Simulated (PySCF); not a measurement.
C$_{6}$H$_{12}$F$_{2}$OSi

Input file:

```
{"job": {"kind": "nmr", "xc": "PBE0", "basis": "pcSseg-1"}, "charge": 0, "multiplicity": 1}
C     -2.863055     0.608541     0.249021
C     -1.543437     0.050517    -0.270418
C     -1.220822    -1.322373     0.338212
Si     0.650884    -1.571319     0.085093
C      0.920103     0.283259    -0.370724
O      2.015567     0.890866     0.348199
C      3.210572     0.631204    -0.172686
F      3.569996    -0.687253    -0.025798
F      4.141183     1.332075     0.488874
C     -0.371486     0.982498     0.043028
H     -2.815584     0.750026     1.326723
H     -3.679348    -0.075623     0.027508
H     -3.084635     1.568032    -0.213202
H     -1.610764    -0.058624    -1.358890
H     -1.842392    -2.096220    -0.107814
H     -1.462100    -1.304597     1.402316
H      0.996772    -2.424672    -1.053818
H      1.369846    -1.927220     1.301605
H      1.105242     0.433679    -1.443605
H      3.307613     0.847936    -1.258087
H     -0.320008     1.161793     1.118095
H     -0.484560     1.946862    -0.454482
```

Launched as:

```sh
OMP_NUM_THREADS=1 python probes_run.py task.json out
```

Geometry: GFN2-xTB.

Level of theory: PBE0/pcSseg-1, SCF density, gas phase, non-relativistic (PySCF).

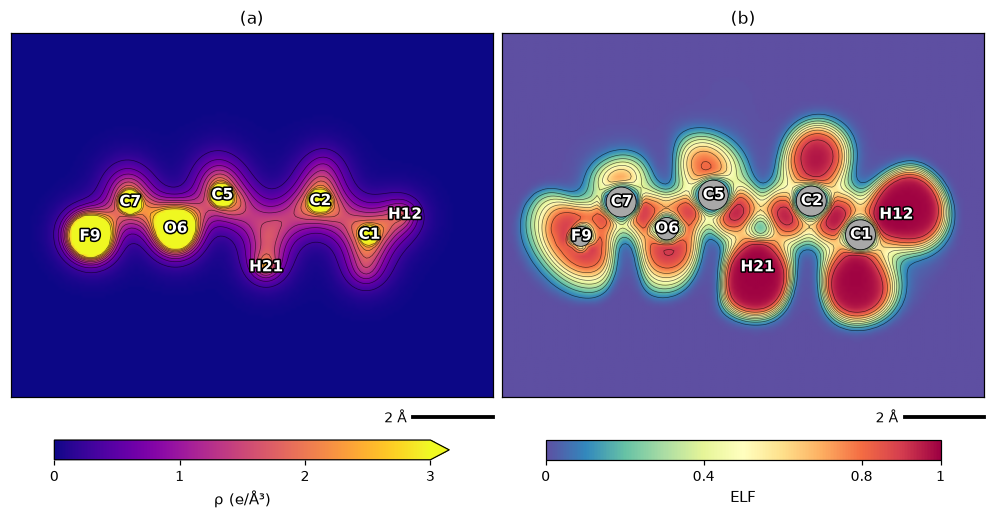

Figure 1. (a) electron density; (b) ELF on the plane of atoms C5, O6 and C7. Grey discs cover the atomic cores in the ELF map.

> What do the fields say about this system?

- Atoms in the plane: C, O, F and H.
- C–O (1.33 Å): the density is about 2.6 e/Å³ at the midpoint; the ELF peaks at about 0.90 between the atoms; a shared but strongly polarised pair.
- C–F (1.34 Å): ρ is about 2.4 e/Å³ halfway; the ELF peaks at about 0.85 between the atoms: a polar covalent bond.
- C–C (1.52 Å): ρ at the midpoint is about 1.6 e/Å³; the ELF peaks at about 0.95 between the atoms (a covalent bond).
- C–H (1.09 Å): ρ is about 2 e/Å³ halfway; the ELF climbs to about 1 towards the hydrogen, as it does in any bond to H: an ordinary covalent bond to hydrogen.
- C–O (1.44 Å): ρ at the midpoint is about 1.9 e/Å³, with its minimum of 1.6 e/Å³ about 0.5 Å from C; the ELF peaks at about 0.90 between the atoms; a shared but strongly polarised pair.
- The ELF also peaks beside F9 and O6, away from the bonds: lone-pair regions.

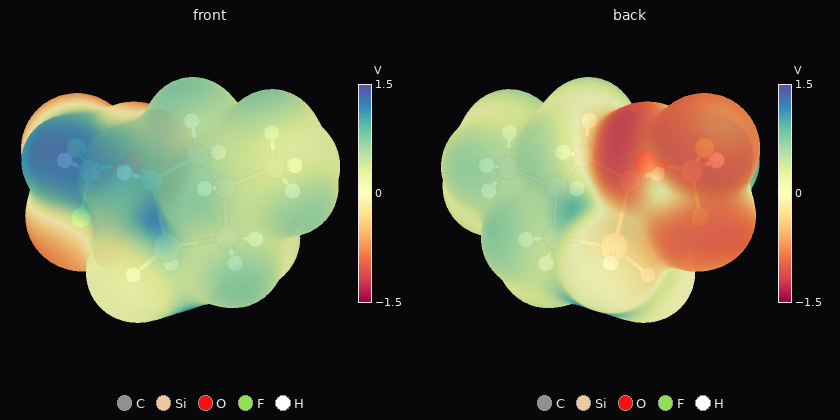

Figure 2. The electrostatic potential painted on the density surface at 0.002 e/bohr³, seen from the front and from behind; the colour scale runs from red (negative) to blue (positive).

> Where is the surface potential most negative and most positive?

The most negative region (about −1.2 V) lies over O6, the most positive (about +1.3 V) over Si4, H19 and H20. O6 is a likely acceptor of a hydrogen bond.

> What dipole moment does the calculation give?

Its dipole moment is 3.31 D.

Time and hardware: the PBE0/pcSseg-1 NMR shielding run behind this (22 atoms in its input) took 5.2 min on one thread of Intel Xeon at 2.5 GHz, with a peak memory of 1.1 GiB. The host was shared, so the time is rough.
